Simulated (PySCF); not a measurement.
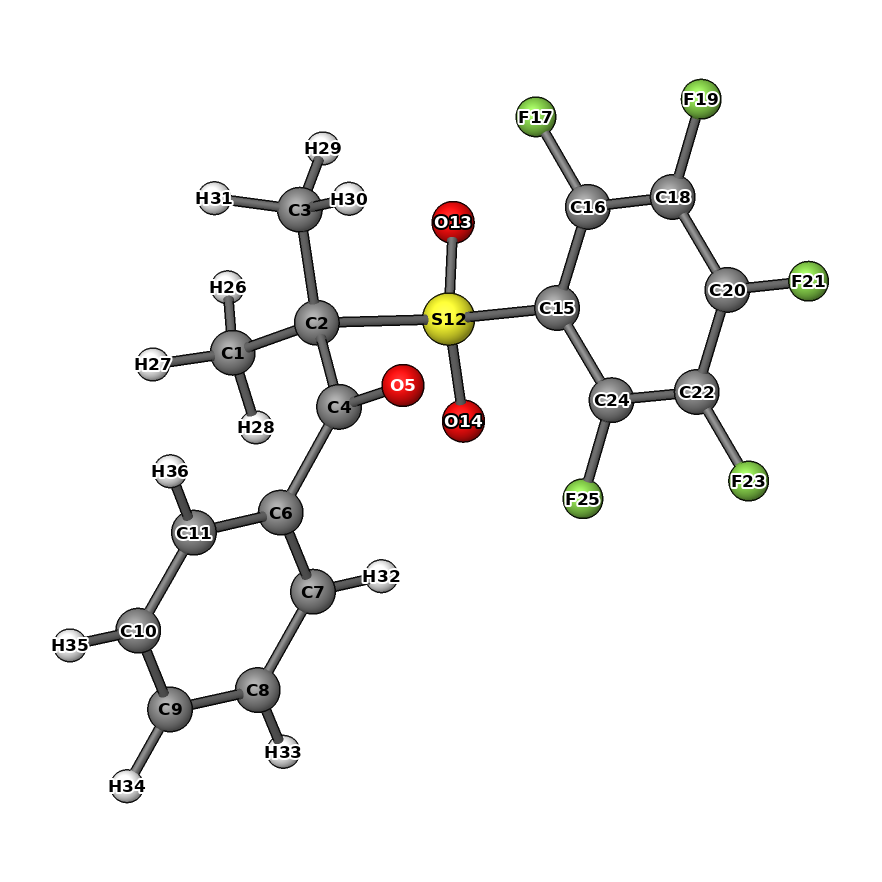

The questions are on Mulliken charges. The geometry was computed by an optimisation with GFN2-xTB. No frequency run is at hand to confirm it as a minimum. Method: PBE0/6-31G*, gas phase (PySCF 2.14.0).

Give the Mulliken charges atom by atom.

| atom | value (e) |
| --- | --- |
| C1 | −0.55 |
| C2 | −0.28 |
| C3 | −0.55 |
| C4 | 0.34 |
| O5 | −0.40 |
| C6 | 0.03 |
| C7 | −0.20 |
| C8 | −0.18 |
| C9 | −0.16 |
| C10 | −0.17 |
| C11 | −0.18 |
| S12 | 1.26 |
| O13 | −0.52 |
| O14 | −0.54 |
| C15 | −0.46 |
| C16 | 0.43 |
| F17 | −0.29 |
| C18 | 0.29 |
| F19 | −0.29 |
| C20 | 0.31 |
| F21 | −0.29 |
| C22 | 0.29 |
| F23 | −0.29 |
| C24 | 0.44 |
| F25 | −0.29 |
| H26 | 0.22 |
| H27 | 0.21 |
| H28 | 0.23 |
| H29 | 0.23 |
| H30 | 0.21 |
| H31 | 0.20 |
| H32 | 0.23 |
| H33 | 0.18 |
| H34 | 0.18 |
| H35 | 0.18 |
| H36 | 0.18 |

Mulliken values depend strongly on the basis set and can even reverse the polarity of a bond.

The TDDFT PBE0/6-31G* run behind this (36 atoms in its input) took 10 min of wall time on one thread of Intel Xeon Platinum 8259CL, with a peak memory of 0.72 GiB. The host was shared with other jobs, which can slow a run.
